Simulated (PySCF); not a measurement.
## Excited-state calculation of C$_{5}$H$_{7}$GeNO

System: C$_{5}$H$_{7}$GeNO, SMILES [GeH3][O]c1ccccn1.
Method: TDA HSE06/aug-cc-pVDZ, vertical, gas phase, core orbitals frozen in the response (PySCF 2.14.0).

The geometry comes from this level: GFN2-xTB. It belongs to a series of runs on one base structure; here: HSE06/aug-cc-pVDZ; 6 states, TDA; guess huckel; conv 1e-11.

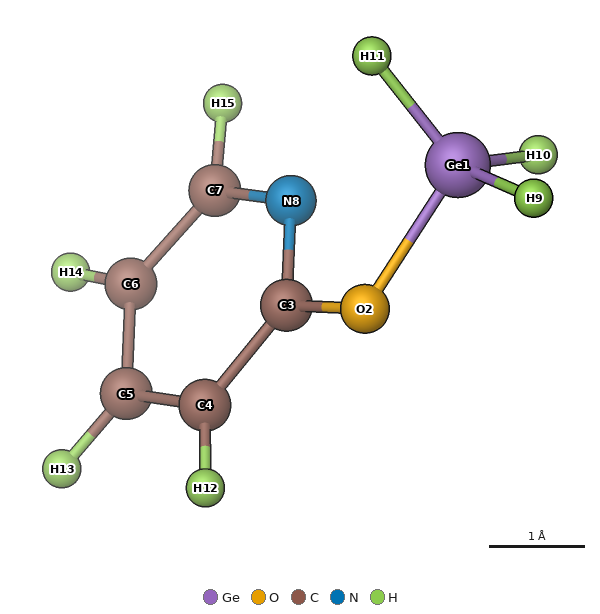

**Figure 1.** The structure (ball-and-stick view, seen at a tilt; atoms are numbered from 1 in the order of the input). Sticks mark near contacts. Bond lengths as drawn: C–C 1.38 to 1.40 Å, C–H 1.08 Å, C–N 1.33 Å, C–O 1.32 Å, Ge–H 1.49 to 1.50 Å and Ge–O 1.82 Å.

**Input file**
```
{"job": {"kind": "uv", "xc": "HSE06", "basis": "aug-cc-pVDZ", "nstates": 6, "ntriplets": 2, "tda": true, "scf": {"guess": "huckel", "conv": 1e-11}}, "charge": 0, "multiplicity": 1}
Ge    -2.752294     0.131668     0.051706
O     -1.458280    -0.741758    -0.874867
C     -0.256082    -0.395883    -0.450606
C      0.905565    -0.934537    -1.008485
C      2.117813    -0.517206    -0.504321
C      2.143302     0.414597     0.529347
C      0.941275     0.888280     1.013939
N     -0.232344     0.493880     0.536902
H     -3.940492    -0.460716    -0.644063
H     -2.684249    -0.274859     1.484205
H     -2.629622     1.595809    -0.200245
H      0.826127    -1.653671    -1.807443
H      3.039049    -0.910432    -0.908669
H      3.076296     0.760252     0.944319
H      0.899522     1.612567     1.816370
```

The first line tells a small driver script what to run in PySCF; the rest is the geometry in Å.

Run on 1 CPU thread, shared host.

Run as:
```bash
OMP_NUM_THREADS=1 python <driver script> task.json out
```

**The program's output**
```
final grid: 128888 points
cycle   1  E = -2392.5697636973  dE =  5.545e+00  |g| = 5.114e+00  |ddm| = 3.253e+01
cycle   2  E = -2313.9378985430  dE =  7.863e+01  |g| = 1.268e+01  |ddm| = 1.374e+02
cycle   3  E = -2397.9986430608  dE = -8.406e+01  |g| = 3.763e+00  |ddm| = 1.401e+02
cycle   4  E = -2397.9821116024  dE =  1.653e-02  |g| = 2.610e+00  |ddm| = 1.593e+01
cycle   5  E = -2400.9819929115  dE = -3.000e+00  |g| = 7.286e-01  |ddm| = 1.371e+01
cycle   6  E = -2401.0647822895  dE = -8.279e-02  |g| = 4.766e-01  |ddm| = 3.969e+00
cycle   7  E = -2401.1221315807  dE = -5.735e-02  |g| = 1.593e-01  |ddm| = 1.823e+00
cycle   8  E = -2401.1281665417  dE = -6.035e-03  |g| = 6.208e-02  |ddm| = 5.449e-01
cycle   9  E = -2401.1290393995  dE = -8.729e-04  |g| = 2.436e-02  |ddm| = 1.816e-01
cycle  10  E = -2401.1291662058  dE = -1.268e-04  |g| = 7.970e-03  |ddm| = 7.219e-02
cycle  11  E = -2401.1291804210  dE = -1.422e-05  |g| = 1.871e-03  |ddm| = 2.496e-02
cycle  12  E = -2401.1291810962  dE = -6.752e-07  |g| = 9.039e-04  |ddm| = 6.721e-03
cycle  13  E = -2401.1291812736  dE = -1.775e-07  |g| = 1.130e-04  |ddm| = 2.749e-03
cycle  14  E = -2401.1291812748  dE = -1.215e-09  |g| = 9.481e-05  |ddm| = 5.691e-04
cycle  15  E = -2401.1291812772  dE = -2.371e-09  |g| = 1.776e-05  |ddm| = 2.864e-04
cycle  16  E = -2401.1291812773  dE = -7.685e-11  |g| = 7.092e-06  |ddm| = 8.093e-05
cycle  17  E = -2401.1291812773  dE = -1.319e-11  |g| = 3.375e-06  |ddm| = 3.054e-05
cycle  18  E = -2401.1291812773  dE =  1.000e-11  |g| = 8.388e-07  |ddm| = 1.283e-05
cycle  19  E = -2401.1291812773  dE =  1.819e-12  |g| = 3.184e-07  |ddm| = 2.786e-06
converged SCF energy = -2401.1291812773

Static polarisability (au): isotropic 98.006, principal 66.132 97.708 130.178

Singlet excitations
state   eV       nm        f      main configurations
  1   5.1674    239.9   0.07617   H->L 0.85, H-2->L+1 0.11
  2   5.3987    229.7   0.00308   H-1->L 0.98
  3   5.7652    215.1   0.00049   H->L+2 0.86, H->L+3 0.12
  4   5.8910    210.5   0.00002   H->L+3 0.83, H->L+2 0.13
  5   6.1023    203.2   0.00026   H-1->L+1 0.98
  6   6.1905    200.3   0.00768   H->L+4 0.95

Triplet excitations (Tamm-Dancoff, eV): 3.8816 4.2729
```

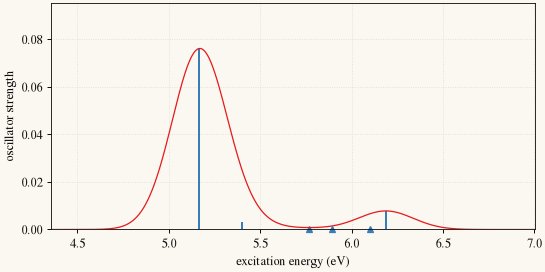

**Figure 2.** Computed excitations as sticks (degenerate states added up, dark ones marked on the axis), with a Gaussian envelope of 0.35 eV full width at half maximum, scaled to the tallest. Of the 6 states the lowest lies at 5.17 eV (f = 0.076); the strongest line is at 5.17 eV, or 240 nm (f = 0.076).

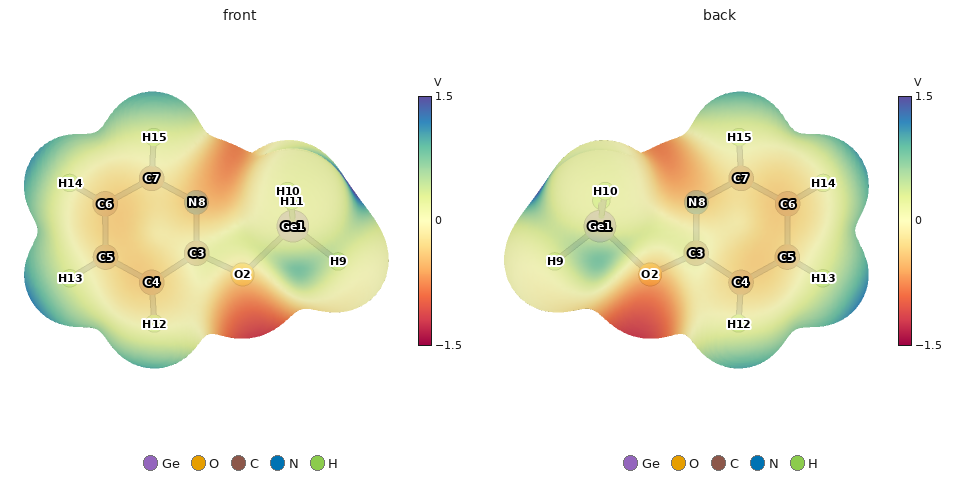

**Figure 3.** The molecular electrostatic potential painted on the density surface at 0.002 e/bohr³, seen face on and from behind; red is negative and blue positive. A positive charge is drawn to the negative regions and a negative charge to the positive ones. Its dipole moment is 1.38 D.

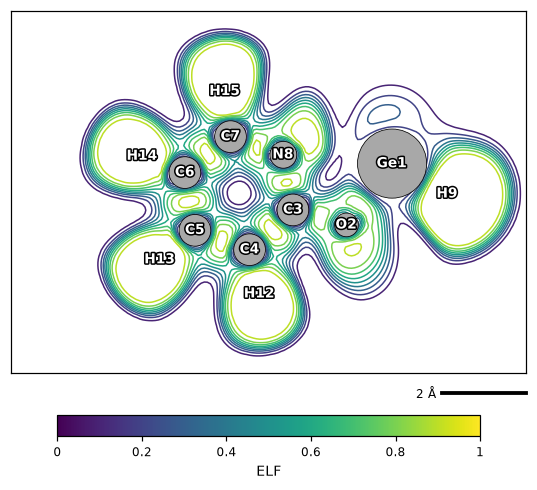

**Figure 4.** Electron localisation function on the plane of atoms C3, C4 and C5. Grey discs, where drawn, cover atomic cores. The section cuts through Ge, O, C, N and H sites. C–O (1.32 Å): the ELF peaks at about 0.90 between the atoms, which marks a polar covalent bond. C–N (1.33 Å): the ELF peaks at about 0.90 between the atoms, which marks a shared electron pair. C–C (1.38 Å): the ELF peaks at about 0.95 between the atoms, which marks a covalent bond. Ge–O (1.82 Å): the ELF peaks at about 0.85 in the valence shell of O, 0.6 Å from its nucleus, and is about 0.30 at the midpoint. C–H (1.08 Å): the ELF climbs to about 1 towards the hydrogen, as it does in any bond to H; a covalent bond by its length.

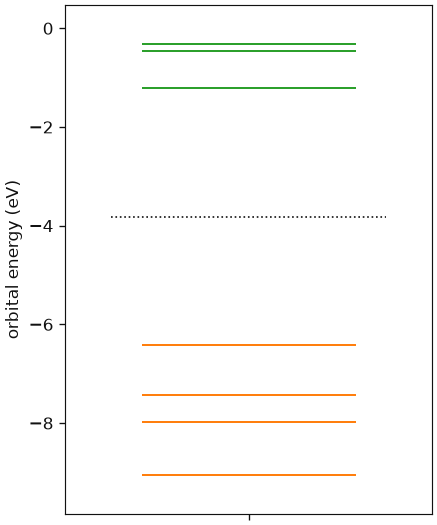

**Figure 5.** Orbital energies near the frontier; the dotted line parts filled from empty levels, and levels within 0.02 eV of each other stand side by side. Highest filled −6.42 eV, lowest empty −1.22 eV, 5.20 eV apart.

**Results in brief**

```tsv
quantity	value
outcome	converged
total energy	−2401.129181 hartree
HOMO	−6.42 eV
LUMO	−1.22 eV
dipole moment	1.38 D
mean polarisability	98.01 a.u.
lowest singlet excitation	5.17 eV
wall time	2.3 min
peak memory	1.2 GiB
```

**Notes**

Settings chosen away from the usual ones: HSE06/aug-cc-pVDZ; 6 states, TDA; guess huckel; conv 1e-11. Spin–orbit coupling is left out, which matters for the heavy atoms.

Hardware used: one thread of Arm Neoverse V1. The machine was shared with other jobs.
